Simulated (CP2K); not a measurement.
**AlNH2Cl (SMILES [NH2][Al][Cl]): PM3**

What is the vertical electron affinity of AlNH2Cl at PM3? 

The results are computed with CP2K 2026.2.

4 further runs of the same task are left out: 2 that didn't finish, 2 set aside as unsound or not needed. Runs told in other sessions of the task aren't counted.

### Step 1. The molecule

AlNH2Cl: 5 atoms, total charge 0, spin state doublet. As SMILES, `[NH2][Al][Cl]`. Geometry: relaxed at PBE0-D4/def2-TZVP. This is one conformer, not always the lowest.

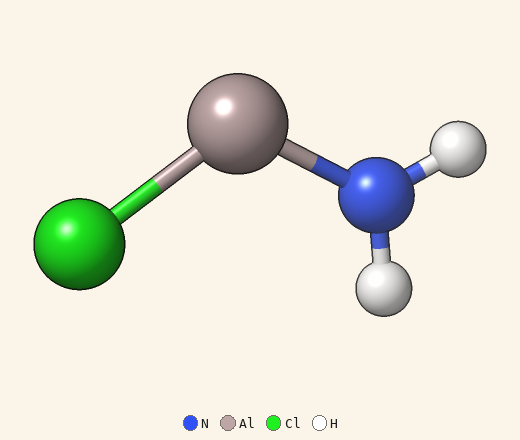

The structure, seen from a chosen angle (nitrogen blue, aluminium light grey, chlorine green, hydrogen white).

### Step 2. A single-point energy at PM3

File molecule.inp:

```
&GLOBAL
 PROJECT_NAME molecule
 RUN_TYPE ENERGY
 PRINT_LEVEL MEDIUM
&END GLOBAL

&FORCE_EVAL
 METHOD QS
 &DFT
  CHARGE 0
  MULTIPLICITY 2
  UKS T
  &QS
   METHOD PM3
   EPS_DEFAULT 1.0E-10
   &SE
    &COULOMB
     CUTOFF [angstrom] 50
     RC_RANGE [angstrom] 0
    &END COULOMB
    &EXCHANGE
     CUTOFF [angstrom] 50
     RC_RANGE [angstrom] 0
    &END EXCHANGE
   &END SE
  &END QS
  # cluster boundary conditions
  &POISSON
   PERIODIC NONE
   POISSON_SOLVER ANALYTIC
  &END POISSON
  # SCF settings
  &SCF
   SCF_GUESS ATOMIC
   EPS_SCF 1.0E-07
   MAX_SCF 100
   &DIAGONALIZATION
    ALGORITHM STANDARD
   &END DIAGONALIZATION
   &MIXING
    METHOD DIRECT_P_MIXING
    ALPHA 0.4
   &END MIXING
  &END SCF
  # extra output
  &PRINT
   &MOMENTS
    PERIODIC F
    REFERENCE COM
    MAX_MOMENT 1
   &END MOMENTS
   &MO ON
    ENERGIES T
    OCCUPATION_NUMBERS T
    NDIGITS 6
    &EACH
     QS_SCF 0
    &END EACH
    ADD_LAST NUMERIC
   &END MO
   &HIRSHFELD OFF
   &END HIRSHFELD
  &END PRINT
 &END DFT
 # structure
 &SUBSYS
  &CELL
   ABC [angstrom] 11.2 10.8 10.3
   PERIODIC NONE
  &END CELL
  &COORD
   UNIT bohr
   N     -1.0382155     0.8724866    -0.4384165
   Al     0.7608037    -0.5510441     1.9825117
   Cl     3.6037077    -3.1174812     0.8329913
   H     -2.4445497     2.1227294    -0.1577921
   H     -0.7872599     0.5342256    -2.2977180
  &END COORD
  &TOPOLOGY
   &CENTER_COORDINATES
   &END CENTER_COORDINATES
  &END TOPOLOGY
 &END SUBSYS
&END FORCE_EVAL
```

Started as:

```
OMP_NUM_THREADS=1 cp2k.psmp -i molecule.inp -o molecule.out
```

Output, cut to the lines that bear on the results:

```text
CP2K| version string:                                       CP2K version 2026.2
[...]
 GLOBAL| Method name                                                        CP2K
[...]
 GLOBAL| Run type                                                         ENERGY
[...]
                             - Atoms:                                          5
[...]
                             - Spherical basis functions:                     14
[...]
 Number of electrons:                                                          9
[...]
     1 P_Mix/Diag. 0.40E+00    0.0     0.52872823       -17.7630941678 -1.78E+01
[...]
    55 DIIS/Diag.  0.65E-07    0.0     0.00000010       -20.6732879688 -9.24E-14
  *** SCF run converged in    55 steps ***
  Core-core repulsion energy [eV]:                            540.93037314607977
  Core Hamiltonian energy [eV]:                              -861.84810122420743
  Two-electron integral energy [eV]:                         -483.26209283428511
  Electronic energy [eV]:                                   -1103.47914764135021
  Total energy [eV]:                                         -562.54877449527032
  Atomic reference energy [eV]:                               559.94312230614059
  Heat of formation [kcal/mol]:                               -60.08777170146116
[...]
 SE_DIPOLE| Moment [Debye]          3.66166207      -3.17697265       0.53653273
 SE_DIPOLE| Derivative [a.u.]       0.00000000       0.00000000       0.00000000
 ENERGY| Total FORCE_EVAL ( QS ) energy [hartree]            -20.673287968767898
[...]
```

Run time: 0.82 s. Hardware: 1 thread of Intel Xeon 6975P-C (Granite Rapids), shared host; peak memory 0.19 GiB.

### Step 3. The singlet anion at the same level

File calc.inp:

```
&GLOBAL
   PROJECT calc
   RUN_TYPE ENERGY
   PRINT_LEVEL MEDIUM
&END GLOBAL

&FORCE_EVAL
   METHOD Quickstep
   &DFT
      CHARGE -1
      ! Quickstep
      &QS
         METHOD PM3
         EPS_DEFAULT 1.0E-10
         &SE
            &COULOMB
               CUTOFF [angstrom] 50
               RC_RANGE [angstrom] 0
            &END COULOMB
            &EXCHANGE
               CUTOFF [angstrom] 50
               RC_RANGE [angstrom] 0
            &END EXCHANGE
         &END SE
      &END QS
      ! cluster boundary conditions
      &POISSON
         PERIODIC NONE
         POISSON_SOLVER ANALYTIC
      &END POISSON
      &SCF
         SCF_GUESS ATOMIC
         EPS_SCF 1.0E-07
         MAX_SCF 100
         &DIAGONALIZATION
            ALGORITHM STANDARD
         &END DIAGONALIZATION
         &MIXING
            METHOD DIRECT_P_MIXING
            ALPHA 0.4
         &END MIXING
      &END SCF
      ! extra output
      &PRINT
         &MOMENTS
            PERIODIC F
            REFERENCE COM
            MAX_MOMENT 1
         &END MOMENTS
         &MO ON
            ENERGIES T
            OCCUPATION_NUMBERS T
            NDIGITS 6
            &EACH
               QS_SCF 0
            &END EACH
            ADD_LAST NUMERIC
         &END MO
         &HIRSHFELD OFF
         &END HIRSHFELD
      &END PRINT
   &END DFT
   ! structure
   &SUBSYS
      &CELL
         ABC 11.2 10.8 10.3
         PERIODIC NONE
      &END CELL
      &COORD
         UNIT bohr
         N     -1.0382155     0.8724866    -0.4384165
         Al     0.7608037    -0.5510441     1.9825117
         Cl     3.6037077    -3.1174812     0.8329913
         H     -2.4445497     2.1227294    -0.1577921
         H     -0.7872599     0.5342256    -2.2977180
      &END COORD
      &TOPOLOGY
         &CENTER_COORDINATES
         &END CENTER_COORDINATES
      &END TOPOLOGY
   &END SUBSYS
&END FORCE_EVAL
```

Started as:

```
OMP_NUM_THREADS=1 cp2k.psmp calc.inp > calc.out
```

Output, cut to the lines that bear on the results:

```text
CP2K| version string:                                       CP2K version 2026.2
[...]
 GLOBAL| Method name                                                        CP2K
[...]
 GLOBAL| Run type                                                         ENERGY
[...]
                             - Atoms:                                          5
[...]
                             - Spherical basis functions:                     14
[...]
 Number of electrons:                                                         18
[...]
     1 P_Mix/Diag. 0.40E+00    0.0     1.00019258       -18.0407863907 -1.80E+01
[...]
    68 DIIS/Diag.  0.51E-07    0.0     0.00000010       -20.7239003741 -1.78E-14
  *** SCF run converged in    68 steps ***
  Core-core repulsion energy [eV]:                            540.93037314607977
  Core Hamiltonian energy [eV]:                              -881.77988513127843
  Two-electron integral energy [eV]:                         -446.15299220057113
  Electronic energy [eV]:                                   -1104.85638123156400
  Total energy [eV]:                                         -563.92600808548434
  Atomic reference energy [eV]:                               559.94312230614059
  Heat of formation [kcal/mol]:                               -91.84753530060959
[...]
 SE_DIPOLE| Moment [Debye]          1.64238043      -1.30767259       2.10350732
 SE_DIPOLE| Derivative [a.u.]       0.00000000       0.00000000       0.00000000
 ENERGY| Total FORCE_EVAL ( QS ) energy [hartree]            -20.723900374130082
[...]
```

Wall time 0.8 s (1 thread of Intel Xeon 6975P-C (Granite Rapids), shared host); peak memory 0.19 GiB.

### Step 4. What came out

At PM3:

| quantity | value |
| --- | --- |
| doublet AlNH2Cl: total energy | -20.67329 Eh |
| doublet AlNH2Cl: dipole moment | 4.88 D |
| doublet AlNH2Cl: HOMO energy (highest over α and β) | -9.59 eV |
| doublet AlNH2Cl: heat of formation | -60.1 kcal/mol |
| singlet anion: total energy | -20.72390 Eh |
| singlet anion: HOMO energy | -2.56 eV |
| singlet anion: heat of formation | -91.8 kcal/mol |
| vertical electron affinity (to the singlet anion) | 1.377 eV |

What this shows: At fixed nuclei the extra electron is bound by 1.38 eV (32 kcal/mol). A minimal valence basis can't be trusted even for the sign of an electron affinity.
